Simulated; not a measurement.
# Pair distributions of amorphous 58HfO₂–42Al₂O₃ (mol %)

Amorphous 58HfO₂–42Al₂O₃ (mol %) at 5.99 g/cm³. The cell comes from a melt at 5000 K, run with the pair potential of Pedone and co-workers (2006) and cooled to 300 K at 50 K/ps; then Hf took the place of Zr. After that cell and atoms were relaxed with PBE, which took the density from 5.82 to 5.99 g/cm³. g(r) compares the number of pairs at each distance with that of a uniform spread of atoms, here smoothed by 0.09 Å.

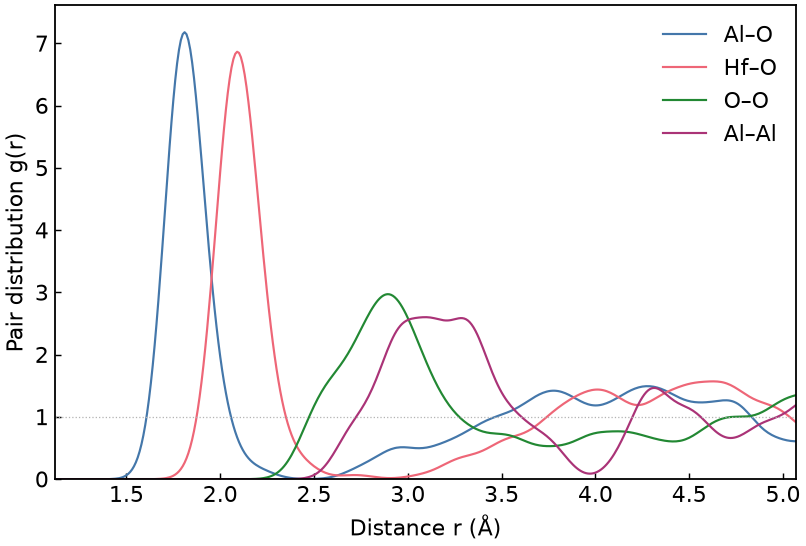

**Whose first peak comes first?** Al–O, at 1.81 Å.

**How many O neighbours has an Al atom, and does the number depend on a cutoff?** The Al–O bonds average 1.85 Å, with a spread of 0.09 Å, and no Al–O pair lies between 2.21 and 2.72 Å, so neighbours can be counted without a choice of cutoff: 4.50 for each Al atom on average.

Unless a measurement is named, the values are calculated.

Cost of the run (cell relaxation, PBE, Hf7Al10O29, 92 atoms, k-mesh 1×1×1, cutoff 420 eV): 2.4 min of wall time on 4 threads of Arm Neoverse V2, shared host.
